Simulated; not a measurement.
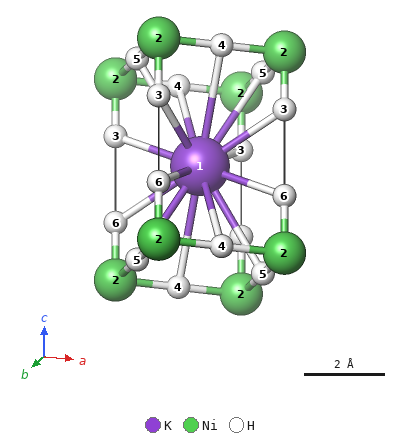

Fig. 1: The structure (ball-and-stick view of the cell of the calculation, seen at an oblique angle; atoms are numbered from 1 in the order of the input). An atom can appear more than once, as a periodic image.

**Phonon calculation of KNiH$_{4}$**

System: KNiH$_{4}$ (P4/mmm, 6 atoms in the cell).
Method: DFT PBE, scalar-relativistic, plane waves, PAW.

The structure was made by a generator, so it may or may not be a known phase. The run did not end well. Figures and captions count atoms from 1; the log counts them from 0 in places.

### Input file
```yaml
crystal:
  lattice:
    - [3.3285595673, 0.0, 0.0]
    - [0.0, 3.3285595673, 0.0]
    - [0.0, 0.0, 5.3195678861]
  atoms:
    - { symbol: K, position: [0.5, 0.5, 0.5] }
    - { symbol: Ni, position: [0.0, 0.0, 0.0] }
    - { symbol: H, position: [0.0, 0.0, 0.7150991921] }
    - { symbol: H, position: [0.5, 0.0, 0.0] }
    - { symbol: H, position: [0.0, 0.5, 0.0] }
    - { symbol: H, position: [0.0, 0.0, 0.2849008079] }
basis:
  ecutwfc: 420
kpoints:
  mp_grid: { grid: [12, 12, 8] }
hamiltonian:
  xc: pbe
scf:
  occupations: { method: fermi_dirac, width: 0.15 }
output:
  eigenvalues: true
phonons:
  method: dfpt
  eigenvectors: true
```

Run on 1 thread of Arm Neoverse N1, 54 GiB of memory available, shared host.

Launched with:
```bash
dft run input.yaml --threads 1 --pin off --max-ram 2560MiB --backend cpu --events-out ev --progress --plain --runs-dir out
```

### What the program printed
```
zone centre: on kpoints.mp_grid the ground state, and the responses unless they are solved on pairs of k-points, stand on 245 of the mesh's 1152 k-points, reduced under 4 symmetry operations, with k and −k counted as one. Each operation leaves every solved displacement unchanged or reverses it
Engine: dft, aarch64-unknown-linux-gnu
Pseudopotentials: kind: paw
Pseudopotential: K, paw, valence charge 9, recommended cutoff 420 eV (normal), K.paw
Pseudopotential: Ni, paw, valence charge 18, recommended cutoff 420 eV (normal), Ni.paw
Pseudopotential: H, paw, valence charge 1, recommended cutoff 420 eV (normal), H.paw
Functional definition: PBE
  parameter kappa = 0.804
  parameter beta = 0.06672455060314922
  exchange = pbe_x(kappa = kappa, mu = beta*pi^2/3)
  correlation = pbe_c(beta = beta)
Crystal: 6 atoms, lattice volume = 58.937 Å³
Basis set: ecut = 420 eV, 1153 PW (Γ), exchange–correlation on 48×48×72 points (8 copies of the dense FFT grid, shifted against one another)
Bands: 22, of which v1, the nominal top of the filled ones, is band 16 counted from 1 (15 counted from 0)
Symmetry: 16 space group operations
k-points: 245 of 1152 (irreducible under 4 space group operations, time reversal used)
Non-local potential: K, projectors of the file, l = 0: 3, l = 1: 2, l = 2: 2
Non-local potential: Ni, projectors of the file, l = 0: 3, l = 1: 2, l = 2: 3, l = 3: 1
Non-local potential: H, projectors of the file, l = 0: 2, l = 1: 1
PAW form: soft (Blöchl's): semilocal exchange-correlation on the pseudo side does not see the compensation charge
PAW one-centre angular grid: K, 110 points (default); XC on 64 Gauss nodes
PAW one-centre angular grid: Ni, 590 points (default); XC on 64 Gauss nodes
PAW one-centre angular grid: H, 110 points (default); XC on 64 Gauss nodes
Initial density: superposition of atomic densities (neutral atoms: chi_scale 0, normalization atom), corrected by the library's trained network
Initial wavefunctions: pseudopotential atomic-orbital guess
Functional: x = pbe(κ = 0.804, μ = 0.2195149727645171), c = pbe(β = 0.06672455060314922)
SCF iter   1: F=—  HF=-7441.459991 eV  |F-HF|=—  |Δ(HF+E_count)|=         —  Δρ=5.72e-3  dr2=1.49e-2  ethr=1.77e-3  ⟨swp⟩=6.4  Hψ=26873  notcnv=0
preconditioner: auto → Kerker (q_TF=auto, 2.451 Å⁻¹)  [metal: Δε(μ)=0.026 eV  Ē_g=11.884 eV  σ=0.150 eV  W_gap=0.04  n_scr=16 (ndim 8)  ℏωp=22.2 eV  f_vac=0.001  D(μ)=0.60/eV (n_scr^D=2)]
SCF iter   2: F=—  HF=-7441.459013 eV  |F-HF|=—  |Δ(HF+E_count)|=   9.78e-4  Δρ=2.32e-3  dr2=4.58e-3  ethr=4.81e-5  ⟨swp⟩=1.0  Hψ=7362  notcnv=0
SCF iter   3: F=—  HF=-7441.458733 eV  |F-HF|=—  |Δ(HF+E_count)|=   2.79e-4  Δρ=8.93e-4  dr2=1.45e-3  ethr=1.48e-5  ⟨swp⟩=1.0  Hψ=5141  notcnv=0  defer=1
SCF iter   4: F=—  HF=-7441.458502 eV  |F-HF|=—  |Δ(HF+E_count)|=   2.32e-4  Δρ=3.97e-4  dr2=2.48e-4  ethr=4.67e-6  ⟨swp⟩=1.3  Hψ=5251  notcnv=0  defer=6
SCF iter   5: F=—  HF=-7441.458442 eV  |F-HF|=—  |Δ(HF+E_count)|=   5.95e-5  Δρ=9.93e-5  dr2=1.18e-5  ethr=8.00e-7  ⟨swp⟩=2.2  Hψ=6674  notcnv=0  defer=8
SCF iter   6: F=—  HF=-7441.458442 eV  |F-HF|=—  |Δ(HF+E_count)|=   1.71e-8  Δρ=4.06e-5  dr2=1.20e-6  ethr=3.80e-8  ⟨swp⟩=2.4  Hψ=7552  notcnv=0  defer=8
SCF iter   7: F=—  HF=-7441.458444 eV  |F-HF|=—  |Δ(HF+E_count)|=   1.24e-6  Δρ=1.51e-5  dr2=1.28e-7  ethr=3.89e-9  ⟨swp⟩=2.2  Hψ=7730  notcnv=0  defer=8
SCF iter   8: F=—  HF=-7441.458444 eV  |F-HF|=—  |Δ(HF+E_count)|=   4.86e-8  Δρ=5.25e-6  dr2=1.95e-8  ethr=4.14e-10  ⟨swp⟩=2.2  Hψ=7652  notcnv=0  defer=8
SCF iter   9: F=—  HF=-7441.458444 eV  |F-HF|=—  |Δ(HF+E_count)|=   8.55e-9  Δρ=1.52e-6  dr2=1.21e-9  ethr=6.29e-11  ⟨swp⟩=2.3  Hψ=7908  notcnv=0  defer=8
SCF iter  10: F=—  HF=-7441.458444 eV  |F-HF|=—  |Δ(HF+E_count)|=  3.27e-10  Δρ=8.72e-7  dr2=3.25e-10  ethr=3.90e-12  ⟨swp⟩=2.0  Hψ=8399  notcnv=0  defer=8
SCF iter  11: F=—  HF=-7441.458444 eV  |F-HF|=—  |Δ(HF+E_count)|=  3.64e-12  Δρ=2.88e-7  dr2=3.69e-11  ethr=1.05e-12  ⟨swp⟩=2.2  Hψ=7684  notcnv=0  defer=8
SCF iter  12: F=-7441.458444 eV  HF=-7441.458444 eV  |F-HF|=9.09e-13  |Δ(HF+E_count)|=  3.64e-12  Δρ=7.11e-8  dr2=3.01e-12  ethr=1.00e-12  ⟨swp⟩=9.0  Hψ=27300  notcnv=0
SCF 1 converged in 12 iterations: F = -7441.458444 eV  dr2 = 3.01e-12
  greatest PAW one-centre occupation: 1.000 electrons in one spin orbital (limit 2), on the Ni atom at site 1 (counted from 0), in its partial waves of l = 1
```

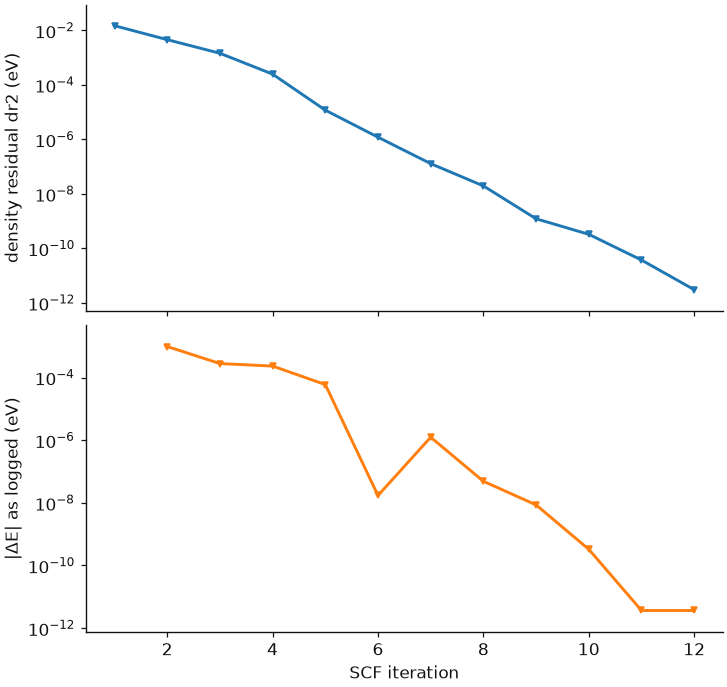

Fig. 2: Convergence of the self-consistent field: density residual dr2 and size of the energy change against the SCF iteration. The run ended after 12 iterations.

```
DFPT response loops at Γ: preconditioner auto → Kerker (q_TF=auto, 2.451 Å⁻¹) (partly filled bands, converged f_vac=0.003); β = 1.00, the filter's whole step (`scf.mixing.beta` (0.50) is not read by the response loops under this deck's `scf.mixing.preconditioner`; to damp them name `kerker` or `kerker_dos`, under which they read `scf.mixing.beta`, and type it under 1.00, their step now; both keys bind the ground state too); Broyden in place of MSR1
```

### What the run reported

```json
{"quantity": "outcome", "value": "stopped at the time limit"}
{"quantity": "space group (tolerance 0.01 Å)", "value": "P4/mmm (123)"}
{"quantity": "wall time", "value": "6.6 min"}
{"quantity": "peak memory", "value": "1.1 GiB"}
```

### What went wrong

The run was cut off by its time limit, so the output is incomplete. Results for this metal are sensitive to the k-point mesh.
